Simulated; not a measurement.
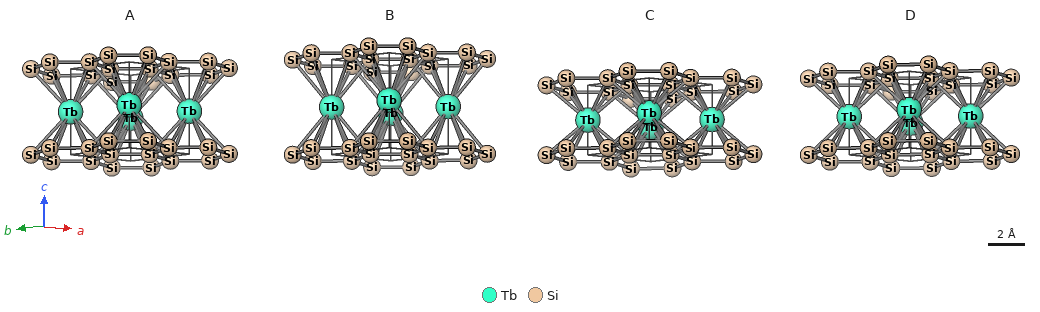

4 geometries from one relaxation of solid TbSi2 (a generated structure, set up in P6/mmm) (coarse preliminary run), in shuffled order. Style: ball-and-stick. Shown: the cell of the calculation, from a free direction.

These are results of DFT PBE, scalar-relativistic, plane waves, PAW; 4f electrons in the core of a trivalent norm-conserving potential, not measurements. Set-up: plane-wave cutoff 690 eV; k-point mesh 6 × 6 × 4; occupations gaussian; smearing width 0.1 eV; no spin polarisation; cell and atoms relaxed; force threshold 0.04 eV/Å; at most 70 steps.

### Order the frames from highest to lowest energy.

B, A, D, C. They are steps 0, 2, 4, 8, at +539 meV per atom, +296 meV per atom, +71.3 meV per atom relative to the last. The atoms keep their places relative to the cell (all moves are under 0.005 Å). The drawn cell changes as follows: a = b 3.826 → 4.070 Å (+6.4 %), c 5.493 → 4.037 Å (−26.5 %); the volume changes by −16.8 %. Near-neighbour distances that change, for instance: Si–Tb 3.525 → 3.098 Å, Si–Si 2.209 → 2.350 Å. The space group stays P6/mmm (No. 191). Over 7 accepted moves (8 points after the start) the energy falls by 539 meV per atom. All forces vanish by symmetry, so only the cell relaxes. The pressure goes from −1.26 to −0.03 GPa. At 1 point the geometry stayed and the basis and grid were re-selected for the new cell (energy shift of 0.2 meV per atom at most each time). The run took 21 s on 1 thread of Arm Neoverse V2, with other jobs on the host, peak memory 0.35 GiB.
